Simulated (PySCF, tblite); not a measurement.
# C₃H₁₁FSeSi₂: geometry, infrared bands and NMR shifts

Wanted: the infrared bands and NMR shifts of C₃H₁₁FSeSi₂ (`C[Se][C@](F)([SiH3])C[SiH3]`), by calculation.

Computed with tblite 0.8.0 and PySCF 2.14.0, with density-fitted response routines of our own, on a single molecule in the gas phase. Atoms count from 0, in the outputs and in this text.

## Step 1: The molecule as given

18 atoms, charge 0, multiplicity 1; geometry from: force field or distance geometry start.

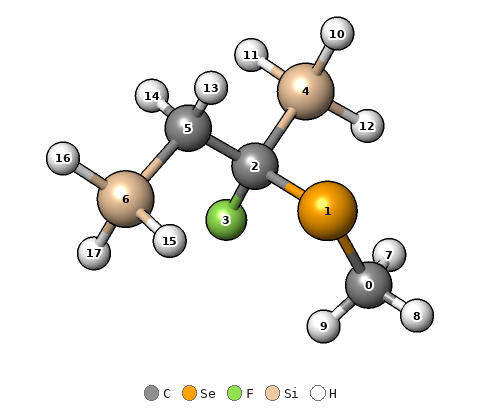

The starting geometry (carbon grey, selenium orange, fluorine green, silicon light orange, hydrogen white), atoms numbered.

## Step 2: Optimising the geometry with GFN2-xTB

What the job is given:

```
{"job": {"kind": "relax", "xc": "GFN2-xTB", "basis": "xTB"}, "charge": 0, "multiplicity": 1}
C      2.606600    -0.605000     0.574900
Se     0.939300    -0.044700     1.440200
C     -0.028800     0.268900    -0.218700
F      0.347700    -0.623400    -1.206500
Si     0.373100     2.001300    -0.816300
C     -1.557700     0.164200     0.009600
Si    -2.112700    -1.583700     0.403200
H      2.947800     0.183900    -0.127100
H      3.384300    -0.760900     1.348600
H      2.432700    -1.556500     0.036100
H     -0.006000     2.979600     0.205500
H     -0.381700     2.279400    -2.054100
H      1.806300     2.123100    -1.096200
H     -1.854600     0.828700     0.845700
H     -2.103000     0.488500    -0.900300
H     -1.489900    -2.047200     1.666700
H     -3.573500    -1.598600     0.571200
H     -1.738800    -2.491500    -0.694100
```

Launch:

```
$ OMP_NUM_THREADS=1 python probes_run.py task.json out
```

One launch serves the whole session: the jobs run in the order shown.

Log:

```text
step      E/eV     max force
  0    -636.05092    1.663
  1    -636.15540    0.894
  2    -636.21104    0.471
  3    -636.22273    0.276
  4    -636.23145    0.154
  5    -636.23421    0.143
  6    -636.23642    0.092
  7    -636.23714    0.062
  8    -636.23776    0.059
  9    -636.23857    0.089
 10    -636.23960    0.104
 11    -636.24045    0.078
 12    -636.24096    0.051
 13    -636.24130    0.052
 14    -636.24163    0.055
 15    -636.24198    0.051
 16    -636.24232    0.046
 17    -636.24265    0.058
 18    -636.24297    0.064
 19    -636.24324    0.045
 20    -636.24346    0.032
 21    -636.24364    0.032
 22    -636.24383    0.040
 23    -636.24401    0.042
 24    -636.24417    0.029
 25    -636.24431    0.029
 26    -636.24448    0.038
 27    -636.24471    0.045
 28    -636.24495    0.044
 29    -636.24512    0.029
 30    -636.24521    0.024
 31    -636.24530    0.033
 32    -636.24540    0.036
 33    -636.24554    0.030
 34    -636.24569    0.032
 35    -636.24586    0.037
 36    -636.24609    0.056
 37    -636.24638    0.066
 38    -636.24670    0.057
 39    -636.24697    0.038
 40    -636.24715    0.028
 41    -636.24730    0.026
 42    -636.24745    0.036
 43    -636.24761    0.036
 44    -636.24777    0.030
 45    -636.24790    0.030
 46    -636.24802    0.028
 47    -636.24811    0.026
 48    -636.24819    0.021
 49    -636.24829    0.030
 50    -636.24844    0.037
 51    -636.24864    0.044
 52    -636.24885    0.032
 53    -636.24896    0.016
 54    -636.24901    0.017
 55    -636.24906    0.016
 56    -636.24911    0.017
 57    -636.24915    0.016
 58    -636.24919    0.017
 59    -636.24923    0.016
 60    -636.24929    0.018
 61    -636.24936    0.022
 62    -636.24944    0.021
 63    -636.24949    0.016
 64    -636.24954    0.019
 65    -636.24960    0.023
 66    -636.24968    0.031
 67    -636.24975    0.032
 68    -636.24980    0.025
 69    -636.24984    0.017
 70    -636.24989    0.018
 71    -636.24995    0.021
 72    -636.25001    0.027
 73    -636.25008    0.023
 74    -636.25017    0.027
 75    -636.25036    0.038
 76    -636.25056    0.039
 77    -636.25071    0.039
 78    -636.25078    0.029
 79    -636.25089    0.020
 80    -636.25098    0.022
 81    -636.25124    0.037
 82    -636.25145    0.036
 83    -636.25165    0.024
 84    -636.25172    0.024
 85    -636.25176    0.022
 86    -636.25184    0.025
 87    -636.25193    0.034
 88    -636.25208    0.036
 89    -636.25221    0.027
 90    -636.25230    0.025
 91    -636.25236    0.022
 92    -636.25243    0.022
 93    -636.25248    0.031
 94    -636.25254    0.019
 95    -636.25258    0.012
 96    -636.25264    0.013
 97    -636.25268    0.019
 98    -636.25278    0.024
 99    -636.25286    0.018
100    -636.25291    0.012
101    -636.25293    0.022
102    -636.25295    0.015
103    -636.25298    0.012
104    -636.25303    0.018
105    -636.25308    0.017
106    -636.25312    0.014
107    -636.25316    0.013
108    -636.25320    0.011
109    -636.25325    0.010
110    -636.25328    0.011
111    -636.25330    0.011
112    -636.25333    0.011
113    -636.25337    0.013
114    -636.25341    0.013
115    -636.25346    0.016
116    -636.25350    0.013
117    -636.25353    0.014
118    -636.25356    0.013
119    -636.25362    0.016
120    -636.25370    0.021
121    -636.25380    0.027
122    -636.25390    0.029
123    -636.25400    0.024
124    -636.25409    0.019
125    -636.25418    0.020
126    -636.25426    0.019
127    -636.25432    0.015
128    -636.25436    0.013
129    -636.25439    0.022
130    -636.25442    0.014
131    -636.25447    0.014
132    -636.25458    0.014
133    -636.25469    0.017
134    -636.25484    0.026
135    -636.25495    0.032
136    -636.25510    0.026
137    -636.25528    0.027
138    -636.25549    0.030
139    -636.25567    0.027
140    -636.25559    0.063
141    -636.25586    0.016
142    -636.25590    0.022
143    -636.25596    0.013
144    -636.25603    0.016
145    -636.25610    0.022
146    -636.25617    0.019
147    -636.25621    0.012
148    -636.25623    0.010
149    -636.25625    0.016
150    -636.25627    0.015
151    -636.25630    0.013
152    -636.25631    0.012
153    -636.25633    0.010
```

Step by step: (not every step is listed)

| step | energy from step 0 (eV) | largest force (eV/Å) |
| --- | --- | --- |
| 0 | 0.0000 | 1.6627 |
| 1 | -0.1045 | 0.8935 |
| 2 | -0.1601 | 0.4715 |
| 3 | -0.1718 | 0.2761 |
| 4 | -0.1805 | 0.1540 |
| 5 | -0.1833 | 0.1427 |
| 6 | -0.1855 | 0.0920 |
| 7 | -0.1862 | 0.0621 |
| 8 | -0.1868 | 0.0589 |
| 22 | -0.1929 | 0.0401 |
| 36 | -0.1952 | 0.0555 |
| 50 | -0.1975 | 0.0369 |
| 64 | -0.1986 | 0.0191 |
| 78 | -0.1999 | 0.0293 |
| 92 | -0.2015 | 0.0216 |
| 106 | -0.2022 | 0.0141 |
| 120 | -0.2028 | 0.0206 |
| 134 | -0.2039 | 0.0260 |
| 148 | -0.2053 | 0.0103 |
| 149 | -0.2053 | 0.0161 |
| 150 | -0.2053 | 0.0148 |
| 151 | -0.2054 | 0.0126 |
| 152 | -0.2054 | 0.0116 |
| 153 | -0.2054 | 0.0099 |

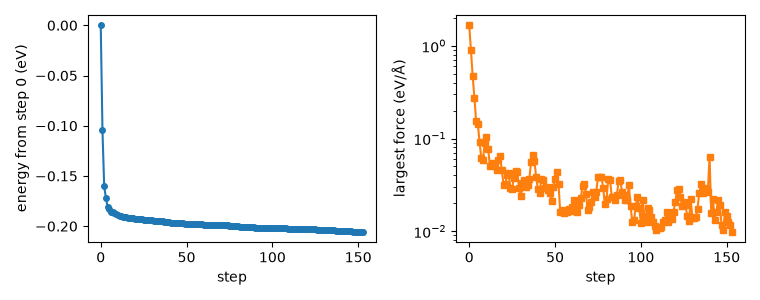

Energy and force, step by step.

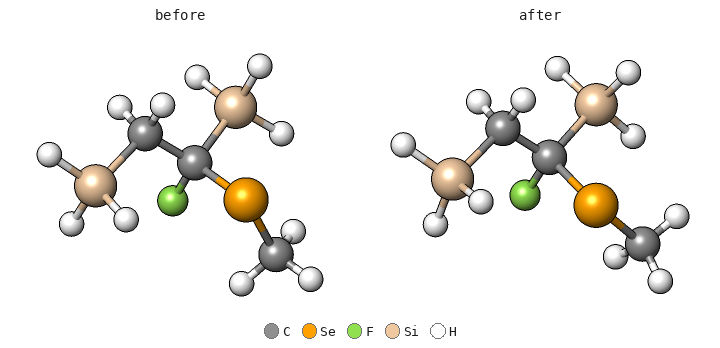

The geometry before (left) and after (right).

Close pairs (by a distance rule), those that changed most:

| bond | before (Å) | after (Å) | change (Å) |
| --- | --- | --- | --- |
| Se1–C2 | 1.946 | 2.001 | +0.054 |
| C2–Si4 | 1.876 | 1.928 | +0.052 |
| C5–Si6 | 1.876 | 1.913 | +0.037 |
| C2–C5 | 1.549 | 1.515 | -0.034 |
| C0–H7 | 1.110 | 1.087 | -0.023 |
| C0–H8 | 1.108 | 1.088 | -0.020 |
| C0–H9 | 1.107 | 1.087 | -0.020 |
| Si6–H15 | 1.483 | 1.464 | -0.019 |

The final coordinates are the input of the step that follows.

## Step 3: Infrared spectrum with GFN2-xTB

What the job is given:

```
{"job": {"kind": "ir", "xc": "GFN2-xTB", "basis": "xTB"}, "charge": 0, "multiplicity": 1}
C      2.699863    -0.425759     0.562608
Se     0.909568    -0.386602     1.335209
C     -0.109688     0.199915    -0.283191
F      0.213359    -0.721204    -1.276303
Si     0.450237     1.949754    -0.868947
C     -1.594539     0.120322     0.008309
Si    -2.217514    -1.622625     0.491159
H      3.108690     0.579484     0.498688
H      3.311235    -1.036294     1.223167
H      2.640489    -0.887924    -0.419328
H      0.310781     2.835935     0.283439
H     -0.442482     2.323110    -1.964584
H      1.828348     1.877686    -1.347654
H     -1.813836     0.826840     0.811253
H     -2.129445     0.466530    -0.879673
H     -1.829392    -1.908929     1.873048
H     -3.678153    -1.574707     0.374589
H     -1.666280    -2.609216    -0.433445
```

Log:

```text
mode    cm-1     km/mol
  1      29.7      2.67
  2      45.2      0.45
  3      92.2      0.37
  4     115.7      1.59
  5     132.1      0.16
  6     134.9      0.98
  7     159.4      1.83
  8     179.0      0.09
  9     211.4      2.20
 10     255.9      2.03
 11     284.1      8.04
 12     336.0      6.00
 13     450.5     15.16
 14     514.3     18.54
 15     530.3      1.01
 16     554.6     98.86
 17     573.2     21.59
 18     591.6     74.42
 19     725.8     13.29
 20     741.6     77.17
 21     747.2    105.66
 22     764.4    106.34
 23     767.2    404.98
 24     776.5    135.64
 25     789.1    463.29
 26     797.6    113.81
 27     816.1    124.58
 28     872.9     30.06
 29     881.9      8.62
 30     948.2    132.75
 31    1079.1      8.67
 32    1162.5      7.42
 33    1252.4     28.48
 34    1280.9     10.26
 35    1428.3      8.77
 36    1435.2      5.69
 37    1452.6      1.82
 38    2248.4    327.44
 39    2264.4    193.87
 40    2287.7    319.73
 41    2294.5    159.61
 42    2299.2     89.18
 43    2304.7    477.37
 44    2951.0     42.30
 45    2973.1     19.41
 46    3003.6      9.24
 47    3017.6     10.74
 48    3022.4      7.90
```

Which atoms move in the most intense modes:

| cm⁻¹ | km/mol | atoms |
| --- | --- | --- |
| 767 | 405.0 | H17 20 %, H10 20 %, H11 15 %, H15 14 % |
| 776 | 135.6 | H16 35 %, H15 24 %, H17 18 % |
| 789 | 463.3 | H15 26 %, H12 23 %, H16 20 %, H11 19 % |
| 2248 | 327.4 | H16 97 % |
| 2264 | 193.9 | H15 96 % |
| 2288 | 319.7 | H11 92 % |
| 2294 | 159.6 | H12 81 %, H10 16 % |
| 2305 | 477.4 | H10 68 %, H12 14 % |

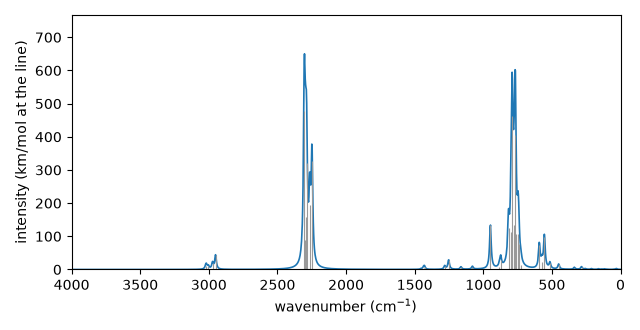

The infrared spectrum from these modes, unscaled. Lines are broadened to a width of 14 cm⁻¹ (Lorentzian).

## Step 4: NMR shieldings: PBE0/pcSseg-1

Settings changed since step 3:

```diff
@@ -1,2 +1,2 @@
-{"job": {"kind": "ir", "xc": "GFN2-xTB", "basis": "xTB"}, "charge": 0, "multiplicity": 1}
+{"job": {"kind": "nmr", "xc": "PBE0", "basis": "pcSseg-1"}, "charge": 0, "multiplicity": 1}
 C      2.699863    -0.425759     0.562608
```

Level: GIAO PBE0/pcSseg-1 NMR shielding, non-relativistic, gas phase.

Log:

```text
coarse grid: 68192 points
cycle   1  E = -3200.1572957273  dE = -6.951e-01  |g| = 8.265e-01  |ddm| = 3.841e+00
cycle   2  E = -3200.1184525015  dE =  3.884e-02  |g| = 8.273e-01  |ddm| = 8.347e-01
cycle   3  E = -3200.2092230433  dE = -9.077e-02  |g| = 2.282e-01  |ddm| = 6.226e-01
cycle   4  E = -3200.2174778718  dE = -8.255e-03  |g| = 5.133e-02  |ddm| = 1.703e-01
cycle   5  E = -3200.2179146831  dE = -4.368e-04  |g| = 1.406e-02  |ddm| = 5.234e-02
cycle   6  E = -3200.2179668130  dE = -5.213e-05  |g| = 3.174e-03  |ddm| = 1.846e-02
cycle   7  E = -3200.2179691257  dE = -2.313e-06  |g| = 1.420e-03  |ddm| = 4.724e-03
final grid: 141248 points
cycle   8  E = -3200.2179654039  dE =  4.483e-07  |g| = 2.047e-03  |ddm| = 3.713e-03
cycle   9  E = -3200.2179641041  dE =  1.300e-06  |g| = 3.074e-03  |ddm| = 4.815e-03
cycle  10  E = -3200.2179663791  dE = -2.275e-06  |g| = 2.182e-04  |ddm| = 3.039e-03
cycle  11  E = -3200.2179663917  dE = -1.262e-08  |g| = 2.234e-05  |ddm| = 2.206e-04
cycle  12  E = -3200.2179663918  dE = -7.458e-11  |g| = 8.223e-06  |ddm| = 2.118e-05
converged SCF energy = -3200.2179663918

GIAO shielding tensors (ppm)
atom      isotropic    diamagn.    paramagn.     s11        s22        s33       span
  0 C      173.239     249.121     -75.882    156.612    174.564    188.542     31.931
  1 Se    1454.318    3001.543   -1547.226    920.089   1390.265   2052.599   1132.510
  2 C       76.627     247.362    -170.735     40.591     61.830    127.461     86.870
  3 F      351.693     478.430    -126.738    305.096    364.922    385.060     79.964
  4 Si     408.632     880.917    -472.285    370.507    395.641    459.749     89.241
  5 C      163.460     252.535     -89.075    149.223    151.279    189.879     40.656
  6 Si     435.090     879.046    -443.955    423.567    425.695    456.008     32.441
  7 H       29.167      30.261      -1.094     23.031     27.157     37.314     14.283
  8 H       29.906      29.003       0.903     23.796     26.658     39.265     15.469
  9 H       29.222      31.215      -1.993     23.099     28.161     36.405     13.305
 10 H       27.655      29.949      -2.294     24.131     26.169     32.664      8.532
 11 H       27.661      29.830      -2.169     23.903     25.885     33.194      9.291
 12 H       27.242      30.430      -3.187     22.920     27.216     31.591      8.671
 13 H       30.094      31.721      -1.627     26.218     28.881     35.184      8.966
 14 H       29.761      31.480      -1.719     23.707     29.228     36.347     12.639
 15 H       27.293      28.990      -1.697     22.328     27.692     31.858      9.529
 16 H       28.028      28.207      -0.178     24.332     25.497     34.256      9.924
 17 H       27.494      28.943      -1.448     23.491     26.929     32.062      8.571
```

Run time: 74 s. Hardware: 1 thread of Intel Xeon, shared host; peak memory 0.99 GiB.

Shifts follow as δ = σ(reference) − σ, with reference shieldings (ppm) from runs at the same level and on the same kind of geometry: ¹H TMS 31.72, ¹³C TMS 186.9, ²⁹Si TMS 349.2, ¹⁹F CFCl3 170.9, ⁷⁷Se Me2Se 1758. The references are single molecules in the gas phase, so shifts against H2O, NH3, PH3, H3PO4 or CFCl3 are not on the usual liquid scales and can be off by tens of ppm. Atoms listed in one row are averaged.

| atoms | environment | σ (ppm) | δ (ppm) |
| --- | --- | --- | --- |
| C2 | fully substituted sp3 carbon bonded to F and Se and Si | 76.6 | 110.3 |
| C5 | sp3 CH2 bonded to Si | 163.5 | 23.5 |
| C0 | methyl carbon bonded to Se | 173.2 | 13.7 |
| H10, H11, H12 | hydrogen on a silicon bonded to C | 27.52 | 4.20 |
| H15, H16, H17 | hydrogen on a silicon bonded to C | 27.61 | 4.11 |
| H7, H8, H9 | hydrogen on a methyl carbon bonded to Se | 29.43 | 2.29 |
| H14 | hydrogen on an sp3 CH2 bonded to Si | 29.76 | 1.96 |
| H13 | hydrogen on an sp3 CH2 bonded to Si | 30.09 | 1.62 |
| Se1 | selenium bonded to 2 C | 1454 | 304 |
| F3 | fluorine on an sp3 carbon | 351.7 | -180.7 |
| Si4 | silicon bonded to C, 3 H | 408.6 | -59.5 |
| Si6 | silicon bonded to C, 3 H | 435.1 | -85.9 |

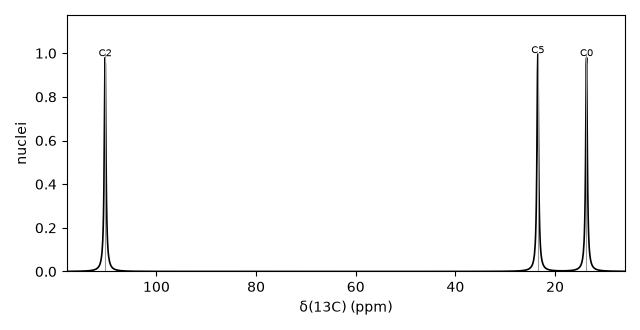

¹³C lines at the computed shifts, without couplings. Lines are broadened to a width of 0.39 ppm (Lorentzian).

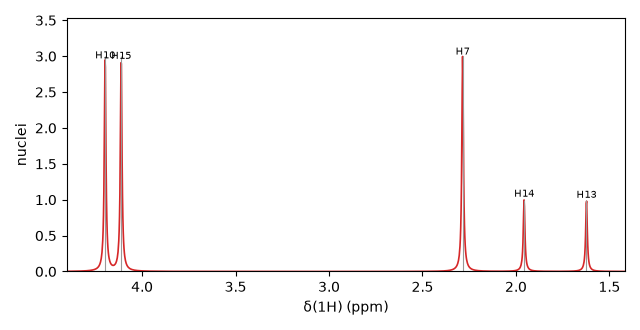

¹H lines at the computed shifts, without couplings. Lines are broadened to a width of 0.01 ppm (Lorentzian).

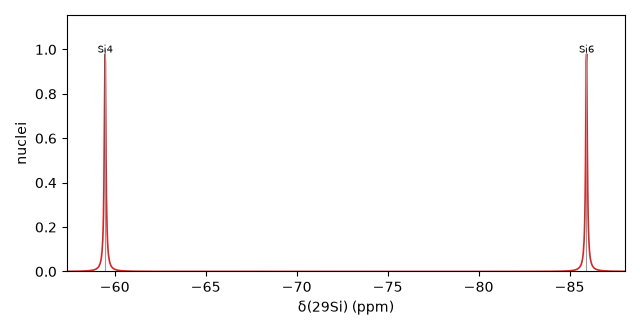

²⁹Si lines at the computed shifts, without couplings. Lines are broadened to a width of 0.11 ppm (Lorentzian).

The run also stored atomic charges by several schemes (e):

| atoms | Mulliken | IAO | Hirshfeld | ESP fit |
| --- | --- | --- | --- | --- |
| C0 | -0.35 | -0.54 | -0.14 | -0.53 |
| Se1 | -0.09 | 0.11 | 0.04 | -0.06 |
| C2 | -0.21 | -0.03 | 0.00 | -0.14 |
| F3 | -0.31 | -0.32 | -0.10 | -0.09 |
| Si4 | 0.55 | 0.59 | 0.29 | 0.34 |
| C5 | -0.47 | -0.55 | -0.17 | -0.38 |
| Si6 | 0.51 | 0.59 | 0.29 | 0.37 |

IAO charges:

C0 -0.54; Se1 0.11; C2 -0.03; F3 -0.32; Si4 0.59; C5 -0.55; Si6 0.59; H7 0.15; H8 0.17; H9 0.17; H10 -0.11; H11 -0.11; H12 -0.11; H13 0.16; H14 0.16; H15 -0.11; H16 -0.12; H17 -0.10

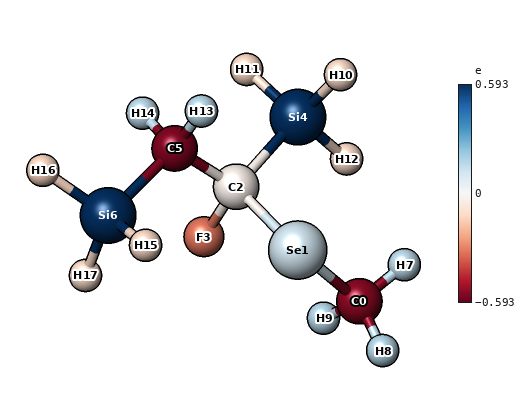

IAO charges, as colours on the atoms.

Mayer bond orders: C0–Se1 1.02, Se1–C2 0.99, C2–F3 0.82, C2–Si4 0.80, C2–C5 0.99, C5–Si6 0.87.

Orbitals, density, ELF and potential are computed afterwards from the orbital file.

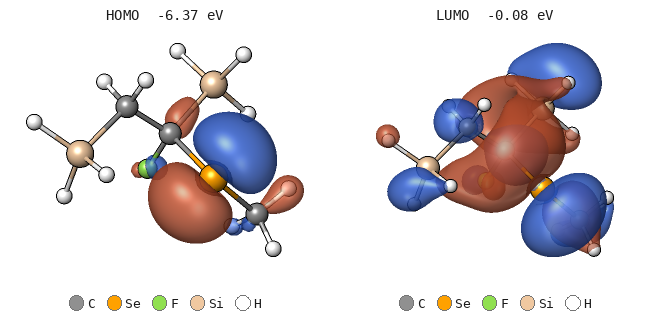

PBE0/pcSseg-1 orbitals near the gap, drawn at the value that encloses 70 % of each; the two colours are the two signs.

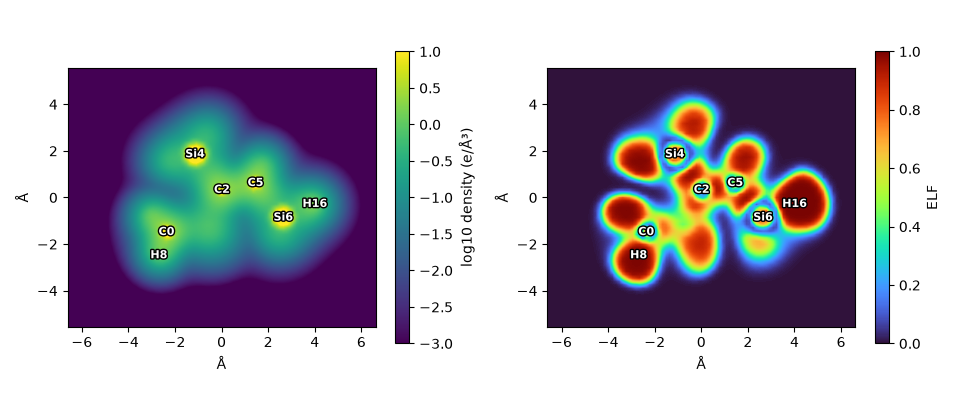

Density (left) and ELF (right) in a plane through or near 7 of the atoms.

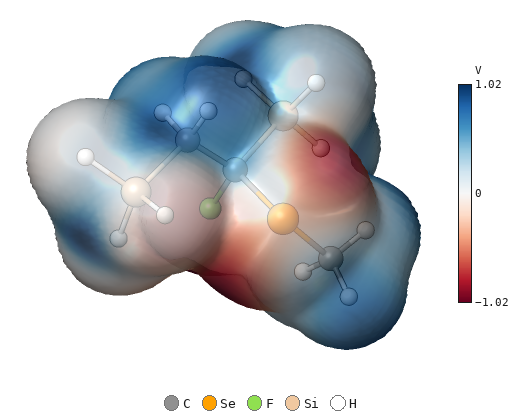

The potential that a unit positive charge feels on the 0.002 e/bohr³ surface, from -0.94 V near F3 to 1.02 V near H10.

## Step 5: Outcome

| quantity | value |
| --- | --- |
| strongest single infrared mode (GFN2-xTB) | 2305 cm⁻¹, 477 km/mol |
| zero-point energy (GFN2-xTB) | 75.2 kcal/mol |
| ¹³C shifts against TMS (PBE0/pcSseg-1) | 110.3, 23.5, 13.7 ppm |
| ¹H shifts against TMS (PBE0/pcSseg-1, means over atoms taken as alike) | 4.20, 4.11, 2.29, 1.96, 1.62 ppm |
| ⁷⁷Se shifts against Me2Se (PBE0/pcSseg-1) | 304 ppm |
| ¹⁹F shifts against CFCl3 (PBE0/pcSseg-1) | -180.7 ppm |
| ²⁹Si shifts against TMS (PBE0/pcSseg-1) | -59.5, -85.9 ppm |
| surface potential, least and greatest | -0.94 V and 1.02 V |

**Reading.** Over 153 steps the energy fell by 0.205 eV; of the close pairs, Se1–C2 changed most, 1.946 to 2.001 Å. No mode is imaginary among the 48: a minimum at this level. The strongest single mode, at 2305 cm⁻¹, moves mainly H10. Unscaled tight-binding wavenumbers are off by several per cent, some by more. Its intensities can rank the bands wrongly. The most deshielded carbon is C2 (fully substituted sp3 carbon bonded to F and Se and Si), at 110.3 ppm: deshielded by the electronegative neighbour. At PBE0/pcSseg-1: The largest span, 1133 ppm, is at Se1, where the paramagnetic term is -1547 ppm. Spin-orbit coupling is left out, which matters for shieldings and couplings at and beside the heavy atoms.
